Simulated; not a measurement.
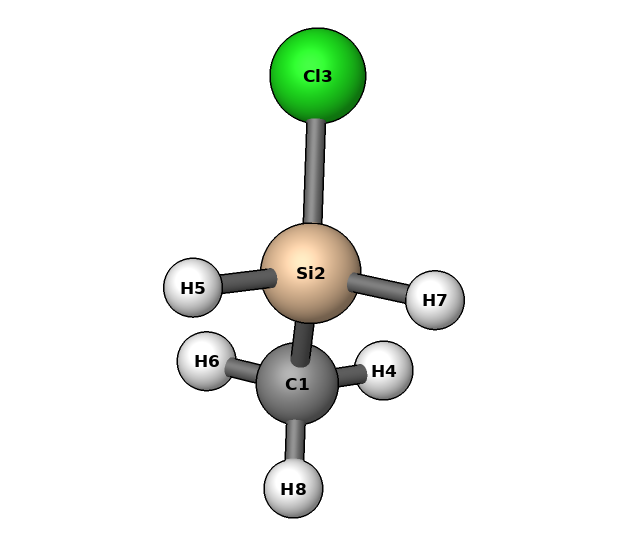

The questions are on Mulliken charges. The computed structure is the end point of a PBE0-D4/def2-TZVP optimisation. No frequency run is at hand to confirm it as a minimum. Method: RKS PBE0-D4/def2-TZVP.

> Which atom carries the highest charge (most positive or least negative)?

Si2 (0.36 e).

> And the lowest?

C1 (−0.49 e).

Give the Mulliken charges atom by atom.

```csv
atom,value (e)
C1,−0.49
Si2,0.36
Cl3,−0.27
H4,0.15
H5,−0.02
H6,0.15
H7,−0.02
H8,0.14
```

Mulliken values depend strongly on the basis set and can even reverse the polarity of a bond.

Time and hardware: the PBE0-D4/def2-TZVP run behind this (8 atoms in its input) took 16 s on 2 threads of Arm Neoverse V1. The host was shared with other jobs. The program was a development build.
